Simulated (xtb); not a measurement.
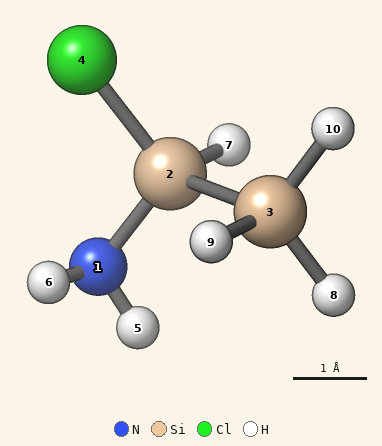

**Figure 1.** The input geometry (ball-and-stick view, seen at a tilt; atoms are numbered from 1 in the order of the input).

# Si2NH6Cl (charge −1): md calculation (part 1 of 2)

The run: md calculation of Si2NH6Cl, charge −1, multiplicity 2. Method and program: GFN1-xTB, ALPB solvent toluene (xtb 6.7.1).

The run did not end well. The geometry comes from this level: RDKit embedding + MMFF94.

## The program's output
```
* xtb version 6.7.1
   ID    Z sym.   atoms
    1    7 N      1
    2   14 Si     2, 3
    3   17 Cl     4
    4    1 H      5-10

           -------------------------------------------------
          |                Calculation Setup                |
           -------------------------------------------------

          program call               : xtb embedded.xyz --md --alpb toluene reference --input xcontrol --gfn 1 -c -1 -u 1 --parallel 1
          coordinate file            : embedded.xyz
          omp threads                :                     1

           -------------------------------------------------
          |                 G F N 1 - x T B                 |
           -------------------------------------------------

      * Hamiltonian:
        H0-scaling (s, p, d)           1.850000    2.250000    2.000000
        zeta-weighting                 0.000000
      * Dispersion:
        s8                             2.400000
        a1                             0.630000
        a2                             5.000000
        s9                             0.000000
      * Repulsion:
        kExp                           1.500000
        rExp                           1.000000
      * Coulomb:
        alpha                          2.000000
        third order                    atomic
        anisotropic                    false
      * Halogen bond correction:
        rad-scale                      1.300000
        damping                        0.440000

      * Solvation model:               ALPB
        Solvent                        toluene
        Parameter file                 internal GFN1-xTB/ALPB
        Dielectric constant                2.3741E+00
        Reference state                gsolv=reference [X=1]
        Free energy shift                  2.1504E-03 Eh       1.3494E+00 kcal/mol
        Temperature                        2.9815E+02 K
        Density                            8.6700E-01 kg/L
        Solvent mass                       9.2140E+01 g/mol
        Interaction kernel             P16
        Born radius scaling (c1)           1.4996E+00
        Born radii integrator          GBOBC
        Born offset                        0.0000E+00 a0       0.0000E+00 AA
        H-bond correction              false
        Ion screening                  false
        Surface tension                    1.0000E-05 Eh       1.5569E+01 dyn/cm
        Grid points                               230 per atom

          ...................................................
          :                      SETUP                      :
          :.................................................:
          :  # basis functions                  46          :
          :  # atomic orbitals                  43          :
          :  # shells                           23          :
          :  # electrons                        27          :
          :  # halogen bonds                     1          :
          :  max. iterations                   250          :
          :  Hamiltonian                  GFN1-xTB          :
          :  restarted?                      false          :
          :  GBSA solvation                   true          :
          :  PC potential                    false          :
          :  electronic temp.          300.0000000     K    :
          :  accuracy                    1.0000000          :
          :  -> integral cutoff          0.2500000E+02      :
          :  -> integral neglect         0.1000000E-07      :
          :  -> SCF convergence          0.1000000E-05 Eh   :
          :  -> wf. convergence          0.2000000E-04 e    :
          :  Broyden damping             0.4000000          :
          :  net charge                         -1          :
          :  unpaired electrons                  1          :
          ...................................................

 iter      E             dE          RMSdq      gap      omega  full diag
   1    -14.7566378 -0.147566E+02  0.640E+00    0.22       0.0  T
   2    -14.7877723 -0.311345E-01  0.381E+00    0.07       1.0  T
   3    -14.7890282 -0.125597E-02  0.789E-01    0.08       1.0  T
   4    -14.7896501 -0.621848E-03  0.267E-01    0.08       1.0  T
   5    -14.7899263 -0.276219E-03  0.242E-01    0.08       1.0  T
   6    -14.7904730 -0.546697E-03  0.254E-01    0.08       1.0  T
   7    -14.7873985  0.307448E-02  0.130E+00    0.08       1.0  T
   8    -14.7938895 -0.649101E-02  0.401E-01    0.09       1.0  T
   9    -14.8033685 -0.947901E-02  0.693E-01    0.10       1.0  T
  10    -14.7937913  0.957727E-02  0.397E-01    0.09       1.0  T
  11    -14.7907759  0.301540E-02  0.253E-01    0.08       1.0  T
  12    -14.7889929  0.178299E-02  0.423E-01    0.08       1.0  T
  13    -14.7895807 -0.587810E-03  0.263E-01    0.08       1.0  T
  14    -14.7911413 -0.156062E-02  0.271E-01    0.08       1.0  T
  15    -14.8000128 -0.887146E-02  0.610E-01    0.09       1.0  T
  16    -14.8466767 -0.466639E-01  0.133E+00    0.10       1.0  T
  17    -15.0974621 -0.250785E+00  0.271E+00    0.10       1.0  T
  18    -15.0510719  0.463902E-01  0.254E+00    0.10       1.0  T
  19    -16.4492513 -0.139818E+01  0.516E+00    0.14       1.0  T
  20    -16.0693255  0.379926E+00  0.468E+00    0.12       1.0  T
  21    -15.2789948  0.790331E+00  0.326E+00    0.10       1.0  T
  22    -15.6188393 -0.339845E+00  0.398E+00    0.11       1.0  T
  23    -15.7701734 -0.151334E+00  0.424E+00    0.11       1.0  T
  24    -15.7693327  0.840677E-03  0.424E+00    0.11       1.0  T
  25    -15.9690066 -0.199674E+00  0.454E+00    0.12       1.0  T
  26    -16.0553700 -0.863634E-01  0.466E+00    0.12       1.0  T
  27    -16.0693515 -0.139816E-01  0.468E+00    0.12       1.0  T
  28    -16.0764306 -0.707904E-02  0.469E+00    0.12       1.0  T
  29    -16.0882123 -0.117817E-01  0.469E+00    0.13       1.0  T
  30    -15.6141841  0.474028E+00  0.391E+00    0.12       1.0  T
  31    -15.3712524  0.242932E+00  0.339E+00    0.12       1.0  T
  32    -15.1784587  0.192794E+00  0.287E+00    0.12       1.0  T
  33    -15.0232389  0.155220E+00  0.233E+00    0.12       1.0  T
  34    -14.9131610  0.110078E+00  0.179E+00    0.12       1.0  T
  35    -14.8297797  0.833813E-01  0.114E+00    0.11       1.0  T
  36    -14.7934341  0.363456E-01  0.558E-01    0.11       1.0  T
  37    -14.7876667  0.576745E-02  0.594E-01    0.09       1.0  T
  38    -14.7876601  0.660043E-05  0.595E-01    0.09       1.0  T
  39    -14.7874595  0.200520E-03  0.643E-01    0.09       1.0  T
  40    -14.7872723  0.187228E-03  0.689E-01    0.09       1.0  T
  41    -14.7872322  0.401608E-04  0.699E-01    0.09       1.0  T
  42    -14.7874279 -0.195706E-03  0.652E-01    0.09       1.0  T
  43    -14.7878557 -0.427809E-03  0.557E-01    0.09       1.0  T
  44    -14.7883978 -0.542098E-03  0.457E-01    0.09       1.0  T
  45    -14.7888675 -0.469694E-03  0.389E-01    0.09       1.0  T
  46    -14.7892231 -0.355608E-03  0.335E-01    0.09       1.0  T
  47    -14.7897277 -0.504666E-03  0.268E-01    0.09       1.0  T
  48    -14.7903571 -0.629355E-03  0.254E-01    0.08       1.0  T
  49    -14.7911443 -0.787213E-03  0.284E-01    0.09       1.0  T
  50    -14.7922187 -0.107437E-02  0.334E-01    0.09       1.0  T
  51    -14.7939620 -0.174336E-02  0.408E-01    0.09       1.0  T
  52    -14.7971094 -0.314737E-02  0.518E-01    0.09       1.0  T
  53    -14.8035229 -0.641346E-02  0.686E-01    0.10       1.0  T
  54    -14.8210797 -0.175568E-01  0.996E-01    0.10       1.0  T
  55    -14.9021010 -0.810213E-01  0.175E+00    0.11       1.0  T
  56    -15.5025357 -0.600435E+00  0.371E+00    0.11       1.0  T
  57    -16.6804990 -0.117796E+01  0.540E+00    0.14       1.0  T
  58    -52.7818068 -0.361013E+02  0.216E+01    0.32       1.0  T
  59    -14.7993953  0.379824E+02  0.688E-01    0.09       1.0  T
  60    -14.7901904  0.920483E-02  0.413E+00    0.10       1.0  T
  61   -172.0201292 -0.157230E+03  0.430E+01    0.16       1.0  T
  62   -230.8480220 -0.588279E+02  0.537E+01    2.21       1.0  T
  63   -232.2653158 -0.141729E+01  0.469E+01    0.35       1.0  T
  64   -231.6112198  0.654096E+00  0.502E+01    0.89       1.0  T
  65   -230.6028716  0.100835E+01  0.590E+01    2.95       1.0  T
  66   -231.7276252 -0.112475E+01  0.491E+01    0.75       1.0  T
  67   -231.3559662  0.371659E+00  0.514E+01    1.25       1.0  T
  68   -233.0936222 -0.173766E+01  0.469E+01    0.46       1.0  T
  69   -239.1435595 -0.604994E+01  0.428E+01    1.24       1.0  T
  70   -232.6164329  0.652713E+01  0.482E+01    0.44       1.0  T
  71   -237.4536403 -0.483721E+01  0.442E+01    1.52       1.0  T
  72   -248.4156043 -0.109620E+02  0.374E+01    0.54       1.0  T
  73   -231.4708631  0.169447E+02  0.501E+01    1.06       1.0  T
  74    -66.1855678  0.165285E+03  0.304E+01    0.43       1.0  T
  75   -198.6695945 -0.132484E+03  0.454E+01    0.46       1.0  T
  76    -14.7006613  0.183969E+03  0.107E+01    0.25       1.0  T
  77   -230.5557006 -0.215855E+03  0.833E+01    3.96       1.0  T
  78   -229.2634544  0.129225E+01  0.183E+02   45.91       1.0  T
  79   -229.1215676  0.141887E+00  0.269E+02  116.68       1.0  T
  80   -229.0553391  0.662285E-01  0.279E+02  140.24       1.0  T
  81   -228.9019309  0.153408E+00  0.218E+02  103.67       1.0  T
  82   -228.5681363  0.333795E+00  0.108E+02   29.42       1.0  T
  83   -224.0832012  0.448494E+01  0.464E+01    1.81       1.0  T
  84   -228.5875167 -0.450432E+01  0.887E+01   18.72       1.0  T
  85   -195.8866768  0.327008E+02  0.456E+01    2.40       1.0  T
  86   -228.2213505 -0.323347E+02  0.768E+01   14.48       1.0  T
  87   -228.4958428 -0.274492E+00  0.106E+02   26.81       1.0  T
  88   -228.5530551 -0.572123E-01  0.132E+02   41.83       1.0  T
  89   -228.5186912  0.343639E-01  0.138E+02   47.39       1.0  T
  90   -228.4832116  0.354795E-01  0.137E+02   47.33       1.0  T
  91   -228.2819207  0.201291E+00  0.126E+02   42.14       1.0  T
  92   -228.2036096  0.783112E-01  0.126E+02   42.94       1.0  T
  93   -228.2216085 -0.179989E-01  0.144E+02   56.72       1.0  T
  94   -228.2287375 -0.712893E-02  0.153E+02   64.57       1.0  T
  95   -228.2239234  0.481406E-02  0.156E+02   66.98       1.0  T
  96   -228.2281243 -0.420086E-02  0.154E+02   65.25       1.0  T
  97   -228.2375660 -0.944171E-02  0.149E+02   59.98       1.0  T
  98   -228.2496700 -0.121041E-01  0.141E+02   52.84       1.0  T
  99   -228.2659461 -0.162761E-01  0.132E+02   45.53       1.0  T
 100   -228.2862788 -0.203327E-01  0.123E+02   38.99       1.0  T
 101   -228.3081518 -0.218730E-01  0.116E+02   33.59       1.0  T
 102   -228.3280939 -0.199421E-01  0.109E+02   29.38       1.0  T
 103   -228.3426803 -0.145864E-01  0.104E+02   26.28       1.0  T
 104   -228.3486324 -0.595213E-02  0.100E+02   24.17       1.0  T
 105   -228.3421480  0.648439E-02  0.978E+01   22.89       1.0  T
 106   -228.3173268  0.248212E-01  0.964E+01   22.38       1.0  T
 107   -228.2668375  0.504894E-01  0.962E+01   22.71       1.0  T
 108   -228.2161414  0.506960E-01  0.972E+01   23.60       1.0  T
 109   -228.1981345  0.180069E-01  0.978E+01   24.11       1.0  T
 110   -228.1922444  0.589008E-02  0.982E+01   24.33       1.0  T
 111   -228.1924561 -0.211660E-03  0.982E+01   24.32       1.0  T
 112   -228.1965913 -0.413522E-02  0.980E+01   24.18       1.0  T
 113   -228.1980597 -0.146836E-02  0.979E+01   24.14       1.0  T
 114   -228.1790774  0.189822E-01  0.984E+01   24.58       1.0  T
 115   -228.1314977  0.475798E-01  0.997E+01   25.76       1.0  T
 116   -228.0822062  0.492915E-01  0.102E+02   27.43       1.0  T
 117   -228.0494572  0.327490E-01  0.104E+02   29.08       1.0  T
 118   -228.0312779  0.181794E-01  0.106E+02   30.42       1.0  T
 119   -228.0234432  0.783470E-02  0.107E+02   31.39       1.0  T
 120   -228.0225176  0.925569E-03  0.108E+02   31.98       1.0  T
 121   -228.0242123 -0.169473E-02  0.108E+02   32.24       1.0  T
 122   -228.0243792 -0.166815E-03  0.108E+02   32.26       1.0  T
 123   -228.0203612  0.401796E-02  0.108E+02   32.07       1.0  T
 124   -228.0110984  0.926283E-02  0.107E+02   31.71       1.0  T
 125   -227.9967599  0.143385E-01  0.106E+02   31.22       1.0  T
 126   -227.9783901  0.183699E-01  0.105E+02   30.63       1.0  T
 127   -227.9575485  0.208416E-01  0.104E+02   29.98       1.0  T
 128   -227.9359356  0.216128E-01  0.103E+02   29.33       1.0  T
 129   -227.9150797  0.208559E-01  0.102E+02   28.71       1.0  T
 130   -227.8961598  0.189199E-01  0.100E+02   28.17       1.0  T
 131   -227.8799865  0.161733E-01  0.995E+01   27.71       1.0  T
 132   -227.8671023  0.128843E-01  0.987E+01   27.35       1.0  T
 133   -227.8579266  0.917563E-02  0.982E+01   27.10       1.0  T
 134   -227.8528523  0.507433E-02  0.979E+01   26.96       1.0  T
 135   -227.8521637  0.688596E-03  0.978E+01   26.94       1.0  T
 136   -227.8555235 -0.335979E-02  0.981E+01   27.04       1.0  T
```

Cost: the xtb run behind this (10 atoms in its input) lasted 0.5 s of wall time on one thread of Arm Neoverse V1. The host was shared, so the time is rough.
